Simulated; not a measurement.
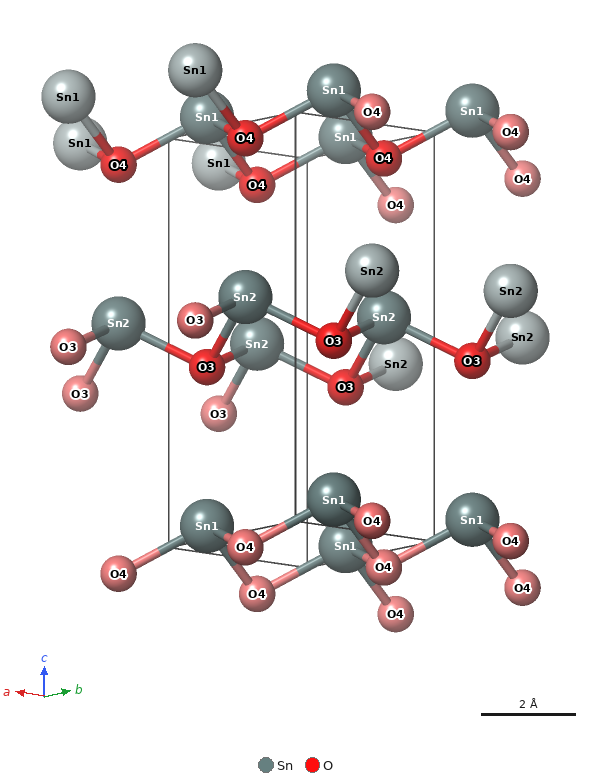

Figure 1. The input geometry (ball-and-stick view of the cell of the calculation, repeated 2 × 2 × 1, seen at an oblique angle; neighbours outside the cell are drawn fainter; atoms are numbered from 1 in the order of the input). An atom can appear more than once, as a periodic image. Near neighbours in the periodic cell (some may lie outside the picture): Sn has 3 O at 2.16 Å; O has 3 Sn at 2.16 Å.

SnO: single-point calculation

- system: SnO (P6₃mc, 4 atoms in the cell)
- method: DFT, r2SCAN, plane waves, PAW, no spin polarisation

The structure was built on a prototype by a generator. Some settings of this run were made unusual or wrong on purpose. The geometry comes from this level: r2SCAN. Figures and captions count atoms from 1; the log counts them from 0 in places.

### Input
```yaml
crystal:
  lattice:
    - [3.2981563157, 0.0, 0.0]
    - [-1.6490781578, 2.856287155, 0.0]
    - [0.0, 0.0, 9.2163706585]
  atoms:
    - { symbol: Sn, position: [0.3333333333, 0.6666666667, -0.0066374709] }
    - { symbol: Sn, position: [0.6666666667, 0.3333333333, 0.4933625291] }
    - { symbol: O, position: [0.3333333333, 0.6666666667, 0.3816374709] }
    - { symbol: O, position: [0.6666666667, 0.3333333333, 0.8816374709] }
kpoints:
  mp_grid: { grid: [6, 6, 2] }
hamiltonian:
  xc: r2scan
scf:
  occupations: { method: fixed }
output:
  optics:
    e_range: [0, 15]
    de: 40
    sigma: 0.4
    scissors: 2.5
    scheme: fermi_dirac
    bands: auto
  write_density: true
  write_potential: true
  elf: true
  volumetric_format: npy
```

Hardware: 4 threads of AMD EPYC (Zen 5), 16 GiB of memory available, shared host.

Run as:
```bash
dft run input.yaml --threads 4 --pin off --max-ram 3686MiB --backend cpu --events-out ev --progress --plain --runs-dir out
```

### Output
```
Engine: dft, x86_64-unknown-linux-gnu
Pseudopotentials: kind: paw
Pseudopotential: Sn, paw, valence charge 14, recommended cutoff 500 eV (meta_gga), Sn.paw
Pseudopotential: O, paw, valence charge 6, recommended cutoff 500 eV (meta_gga), O.paw
Functional definition: r2SCAN
  parameter k0 = 0.174
  parameter k1 = 0.065
  parameter a1 = 4.9479
  exchange = r2scan_x(k0 = k0, k1 = k1, a1 = a1)
  correlation = r2scan_c
Crystal: 4 atoms, lattice volume = 86.823 Å³
Basis set: ecut = 500 eV, 2169 PW (Γ), exchange–correlation on 100×100×288 points (64 copies of the dense FFT grid, shifted against one another)
Bands: 24, of which v1, the nominal top of the filled ones, is band 20 counted from 1 (19 counted from 0)
Symmetry: 12 space group operations
Space group: P63mc (ITA 186), of the structure as read, at distance tolerance 4.4e-5 Å
k-points: 14 of 72
Non-local potential: Sn, projectors of the file, l = 0: 2, l = 1: 2, l = 2: 2, l = 3: 2
Non-local potential: O, projectors of the file, l = 0: 2, l = 1: 2, l = 2: 1
PAW form: soft (Blöchl's): semilocal exchange-correlation on the pseudo side does not see the compensation charge
PAW frozen core: Sn, regenerated for the run's functional (the file was generated under x = pbe(κ = 0.804, μ = 0.2195149727645171), c = pbe(β = 0.06672455060314922))
PAW frozen core: O, regenerated for the run's functional (the file was generated under x = pbe(κ = 0.804, μ = 0.2195149727645171), c = pbe(β = 0.06672455060314922))
PAW one-centre angular grid: Sn, 590 points (default); XC on 249 of its mesh's 2787 points in the sphere
PAW one-centre angular grid: O, 302 points (default); XC on 160 Gauss nodes
Initial density: superposition of atomic densities (neutral atoms: chi_scale 0, normalization atom), corrected by the library's trained network
Initial wavefunctions: pseudopotential atomic-orbital guess
Functional: x = r2scan, c = r2scan; τ floored in thin density (d = 2e-4 eV/Å³)
SCF iter   1: F=—  HF=-13213.085777 eV  |F-HF|=—  |Δ(HF+E_count)|=         —  Δρ=7.85e-3  dr2=5.80e-2  dr2_τ=1.04e-1  ethr=1.77e-3  ⟨swp⟩=4.8  Hψ=1344  notcnv=0  defer=25
preconditioner: auto → Resta (q_TF=auto, 2.398 Å⁻¹)  ε∞=2.8  [insulator: Δε(μ)=1.635 eV  Ē_g=18.666 eV  n_scr=24 (ndim 8)  ℏωp=25.2 eV  f_vac=0.152  ε∞_Penn≈2.8]
SCF iter   2: F=—  HF=-13213.145434 eV  |F-HF|=—  |Δ(HF+E_count)|=   5.97e-2  Δρ=4.35e-3  dr2=1.26e-2  dr2_τ=1.23e-3  ethr=1.45e-4  ⟨swp⟩=2.0  Hψ=617  notcnv=0  defer=27
SCF iter   3: F=—  HF=-13213.146597 eV  |F-HF|=—  |Δ(HF+E_count)|=   1.16e-3  Δρ=1.68e-3  dr2=2.77e-3  dr2_τ=2.83e-4  ethr=3.14e-5  ⟨swp⟩=3.0  Hψ=644  notcnv=0  defer=28
SCF iter   4: F=—  HF=-13213.146660 eV  |F-HF|=—  |Δ(HF+E_count)|=   6.26e-5  Δρ=6.01e-4  dr2=2.64e-4  dr2_τ=2.71e-5  ethr=6.94e-6  ⟨swp⟩=2.0  Hψ=494  notcnv=0  defer=28
SCF iter   5: F=—  HF=-13213.146664 eV  |F-HF|=—  |Δ(HF+E_count)|=   4.07e-6  Δρ=1.33e-4  dr2=1.14e-5  dr2_τ=8.97e-7  ethr=6.60e-7  ⟨swp⟩=2.0  Hψ=450  notcnv=0  defer=23
SCF iter   6: F=—  HF=-13213.146676 eV  |F-HF|=—  |Δ(HF+E_count)|=   1.20e-5  Δρ=2.68e-5  dr2=4.82e-7  dr2_τ=3.32e-8  ethr=2.85e-8  ⟨swp⟩=2.0  Hψ=458  notcnv=0
SCF iter   7: F=—  HF=-13213.146677 eV  |F-HF|=—  |Δ(HF+E_count)|=   1.06e-6  Δρ=5.72e-6  dr2=2.03e-8  dr2_τ=1.28e-9  ethr=1.21e-9  ⟨swp⟩=2.0  Hψ=616  notcnv=0
SCF iter   8: F=—  HF=-13213.146677 eV  |F-HF|=—  |Δ(HF+E_count)|=   2.91e-8  Δρ=1.02e-6  dr2=9.99e-10  dr2_τ=4.03e-11  ethr=5.06e-11  ⟨swp⟩=2.0  Hψ=595  notcnv=0
SCF iter   9: F=—  HF=-13213.146677 eV  |F-HF|=—  |Δ(HF+E_count)|=   1.12e-9  Δρ=3.57e-7  dr2=1.12e-10  dr2_τ=4.50e-12  ethr=2.50e-12  ⟨swp⟩=2.0  Hψ=616  notcnv=0
SCF iter  10: F=-13213.146677 eV  HF=-13213.146677 eV  |F-HF|=7.28e-12  |Δ(HF+E_count)|=  8.37e-11  Δρ=8.11e-8  dr2=6.36e-12  dr2_τ=4.22e-13  ethr=1.00e-12  ⟨swp⟩=3.5  Hψ=1291  notcnv=0
SCF 1 converged in 10 iterations: F = -13213.146677 eV  dr2 = 6.36e-12
  greatest PAW one-centre occupation: 0.992 electrons in one spin orbital (limit 2), on the Sn atom at site 0 (counted from 0), in its partial waves of l = 2
```

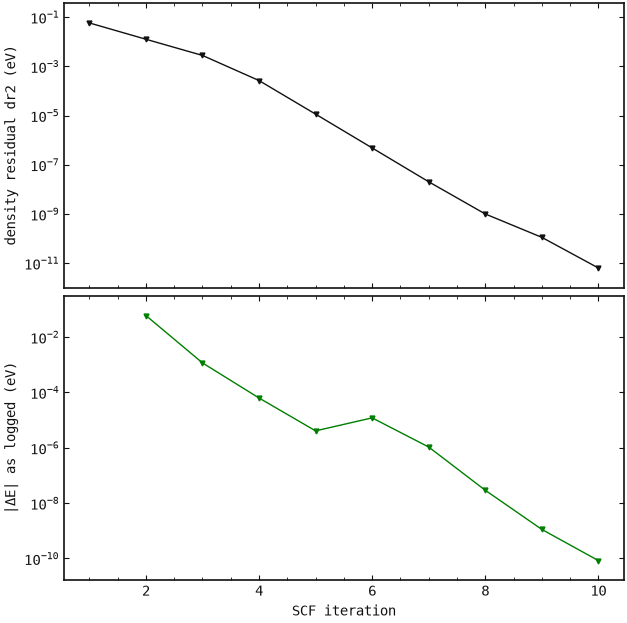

Figure 2. Convergence of the self-consistent field: density residual dr2 and size of the energy change against the SCF iteration. The residual falls at every step.

```
NSCF: frozen V_eff on 14 k-points
Optics k sum: 0 of 14 k-points
Optics k sum: 1 of 14 k-points
Optics k sum: 2 of 14 k-points
Optics k sum: 3 of 14 k-points
Optics k sum: 4 of 14 k-points
Optics k sum: 5 of 14 k-points
Optics k sum: 6 of 14 k-points
Optics k sum: 7 of 14 k-points
Optics k sum: 8 of 14 k-points
Optics k sum: 9 of 14 k-points
Optics k sum: 10 of 14 k-points
Optics k sum: 11 of 14 k-points
Optics k sum: 12 of 14 k-points
Optics k sum: 13 of 14 k-points
Optics k sum: 14 of 14 k-points
Optics k sum: 0 of 14 k-points
Optics k sum: 1 of 14 k-points
Optics k sum: 2 of 14 k-points
Optics k sum: 3 of 14 k-points
Optics k sum: 4 of 14 k-points
Optics k sum: 5 of 14 k-points
Optics k sum: 6 of 14 k-points
Optics k sum: 7 of 14 k-points
Optics k sum: 8 of 14 k-points
Optics k sum: 9 of 14 k-points
Optics k sum: 10 of 14 k-points
Optics k sum: 11 of 14 k-points
Optics k sum: 12 of 14 k-points
Optics k sum: 13 of 14 k-points
Optics k sum: 14 of 14 k-points
output.optics: what the bands over the 93 summed would add to eps1, eps2 and the energy-loss function is held between a lower and an upper bound (5 Lanczos steps). eps1, eps2 and their loss function (loss_summed_bands) are given on every row as the summed bands alone make them. Along an axis, on a row where the two bounds hold the loss function to about 1 % of the greater of itself and 0.5 % of |1/eps|, its cell (loss_completed) is given, with the completed eps1 and eps2 that it is formed of (a cell that is left empty reads nan in the table and null in the record). The two bounds hold it so along every axis on the one row up to 0.000 eV. The run works to bound the rows up to 33.658 eV and no higher ones: a peak of the loss function over that energy may be left empty with no warning. To have the run work for it, set output.optics.bands.spectra_wanted_up_to to a higher energy. perfect_screening_sum, loss_f_sum_n_eff and, beside carriers, perfect_screening_limit are those of loss_summed_bands: over the bounded function the two sums would run over rows that are not all bounded, and lack what the bands left out lay past the top of the energy grid. Bounded is said of the bands left out alone, which are those that the basis at basis.ecutwfc holds: it says nothing of that cutoff, of the k-point mesh, of what the sum inside its cells errs by (eps2_relative_error), of the factors of all_electron_strengths, nor of how far the SCF is converged. The bands left out are taken at the k-points, and what their mean over the points' cells stands off that by is in neither bound: the run's estimate of it, which the test of a row counts in, is 0.01 % of |eps| at the most among the values given; where the mean stood off by over 0.5 % the points' spread read 0.1 to 3 times that
SCF converged after 10 iterations
Free energy (F): -13213.146677 eV
Harris-Foulkes:  -13213.146677 eV  (|F-HF|=7.28e-12)
Internal energy: -13213.146677 eV  (E = F + TS)
E sigma→0 (E₀):  -13213.146677 eV
Fermi energy:    5.967968 eV
--- Per-component energies (eV) ---
  E_band       = -329.549962
  E_kinetic    = 722.988561
  E_local      = -3381.490445  (includes V_loc(G=0)·N_el)
  E_nonlocal   = 29.766749
  E_hartree    = 1745.642569
  E_xc         = -895.677997
  E_vxc        = -419.658084  (∫ρ·V_xc dr)
  E_paw        = -8637.306409  (= ΣΔE_a)
  E_vpaw       = -799.604545  (= ΣTr[D̂ρ^β])
  E_aug_tail   = 0.002058  (compensation charges beyond the density's cutoff)
  E_vtau       = 27.160668  (kinetic-family band-sum trace: ∫τ·v_τ [+ j·A + Jᵃ·Aᵃ] dr)
  E_ewald      = -2798.478520
  E_core_change = 1.406758  (= ΣΔE_core)
  E_smearing   = -0.000000  (= −TS)
  E_closure    = 0.000000  (closes the sum)
  Σ components = -13213.146677   (vs F -13213.146677, Δ=0.00e0)
--- Band table (eV; the first three rows and the last of 14) ---
  k-point 0: bands = ["-15.6564", "-15.6564", "-15.6563", "-15.6563", "-15.6485", "-15.6429", "-15.4433", "-15.4433", "-15.4429", "-15.4429", "-13.6681", "-13.6327", "-1.3782", "-0.8854", "3.1169", "3.1169", "3.1319", "3.1319", "3.6781", "4.8808", "7.6511", "9.0714", "13.9482", "15.1509"]
  k-point 1: bands = ["-15.6563", "-15.6563", "-15.6563", "-15.6563", "-15.6458", "-15.6458", "-15.4431", "-15.4431", "-15.4431", "-15.4431", "-13.6504", "-13.6504", "-1.1480", "-1.1480", "3.1244", "3.1244", "3.1244", "3.1244", "4.2348", "4.2348", "8.3694", "8.3694", "15.1946", "15.1946"]
  k-point 2: bands = ["-15.8256", "-15.8221", "-15.6078", "-15.6077", "-15.5623", "-15.5604", "-15.4841", "-15.4823", "-15.4504", "-15.4497", "-13.3548", "-13.3240", "-1.1656", "-0.8060", "2.1569", "2.3933", "2.9035", "2.9244", "4.0765", "5.2333", "8.6555", "10.0673", "12.5162", "12.6477"]
  k-point 13: bands = ["-16.1153", "-16.1153", "-15.5473", "-15.5473", "-15.5173", "-15.5173", "-15.5091", "-15.5091", "-15.4107", "-15.4107", "-12.2362", "-12.2362", "-0.9379", "-0.9379", "0.7032", "0.7032", "2.4844", "2.4844", "5.9377", "5.9377", "8.5943", "8.5943", "10.2802", "10.2802"]
```

### File v_z.tsv
```
# z_ang	v_es[eV]	v_tot[eV]
# format = dft-planar-average/11
# xc	r2scan
# density_cutoff_ev	2000
# datasets	Sn=:simpson_from_first_knot:soft:shift=0	O=:simpson_from_first_knot:soft:shift=0
# lattice	3.298156316	-0.000000000	0.000000000
# lattice	-1.649078158	2.856287155	0.000000000
# lattice	0.000000000	0.000000000	9.216370659
# sites	4
# site	50	0.000000000	1.904191437	-0.061173392
# site	50	1.649078158	0.952095718	4.547011937
# site	8	0.000000000	1.904191437	3.517312389
# site	8	1.649078158	0.952095718	8.125497718
0.000000	3.653686e0	-1.160353e1
0.128005	3.148395e0	-1.156543e1
0.256010	2.357885e0	-1.151474e1
0.384015	1.745263e0	-1.103232e1
0.512021	1.746590e0	-9.895257e0
0.640026	2.583125e0	-7.992517e0
0.768031	4.139643e0	-5.523901e0
0.896036	5.977930e0	-2.972236e0
1.024041	7.572775e0	-5.739834e-1
1.152046	8.705153e0	1.320951e0
1.280051	9.516321e0	2.911916e0
1.408057	1.012992e1	4.267500e0
1.536062	1.059541e1	5.751377e0
1.664067	1.095261e1	6.962471e0
1.792072	1.122647e1	6.902671e0
1.920077	1.143553e1	6.632627e0
2.048082	1.158699e1	6.761060e0
2.176088	1.168364e1	7.123994e0
2.304093	1.171413e1	7.453926e0
2.432098	1.166339e1	7.101050e0
2.560103	1.148382e1	6.058660e0
2.688108	1.115768e1	4.732199e0
2.816113	1.047103e1	3.002745e0
2.944118	8.876623e0	2.973581e-1
3.072124	6.767758e0	-2.883503e0
3.200129	4.618115e0	-6.052294e0
3.328134	2.533558e0	-8.899444e0
3.456139	6.566154e-1	-1.135723e1
3.584144	-9.683131e-1	-1.343873e1
3.712149	-2.129829e0	-1.501602e1
3.840154	-2.482927e0	-1.586683e1
3.968160	-1.834776e0	-1.564442e1
4.096165	-2.207051e-1	-1.453314e1
4.224170	1.603351e0	-1.327498e1
4.352175	2.830761e0	-1.246083e1
4.480180	3.551599e0	-1.188278e1
4.608185	3.653686e0	-1.160353e1
4.736190	3.148395e0	-1.156543e1
4.864196	2.357885e0	-1.151474e1
4.992201	1.745263e0	-1.103232e1
5.120206	1.746590e0	-9.895257e0
5.248211	2.583125e0	-7.992517e0
5.376216	4.139643e0	-5.523901e0
5.504221	5.977930e0	-2.972236e0
5.632227	7.572775e0	-5.739834e-1
5.760232	8.705153e0	1.320951e0
5.888237	9.516321e0	2.911916e0
6.016242	1.012992e1	4.267500e0
6.144247	1.059541e1	5.751377e0
6.272252	1.095261e1	6.962471e0
6.400257	1.122647e1	6.902671e0
6.528263	1.143553e1	6.632627e0
6.656268	1.158699e1	6.761060e0
6.784273	1.168364e1	7.123994e0
6.912278	1.171413e1	7.453926e0
7.040283	1.166339e1	7.101050e0
7.168288	1.148382e1	6.058660e0
7.296293	1.115768e1	4.732199e0
7.424299	1.047103e1	3.002745e0
7.552304	8.876623e0	2.973581e-1
7.680309	6.767758e0	-2.883503e0
7.808314	4.618115e0	-6.052294e0
7.936319	2.533558e0	-8.899444e0
8.064324	6.566154e-1	-1.135723e1
8.192329	-9.683131e-1	-1.343873e1
8.320335	-2.129829e0	-1.501602e1
8.448340	-2.482927e0	-1.586683e1
8.576345	-1.834776e0	-1.564442e1
8.704350	-2.207051e-1	-1.453314e1
8.832355	1.603351e0	-1.327498e1
8.960360	2.830761e0	-1.246083e1
9.088366	3.551599e0	-1.188278e1
```

### What the run reported

| quantity | value |
| --- | --- |
| outcome | converged |
| space group (tolerance 0.01 Å) | P6₃mc (186) |
| electrons treated | 40 |
| free energy | −13213.1467 eV |
| Fermi energy | 5.968 eV |
| gap on the k-point mesh | 1.63 eV |
| wall time | 13 s (CPU time 50 s) |
| peak memory | 1 GiB |

Some settings of this run were drawn to be unusual or wrong. It converged; results that depend on the unusual settings are not reference values.
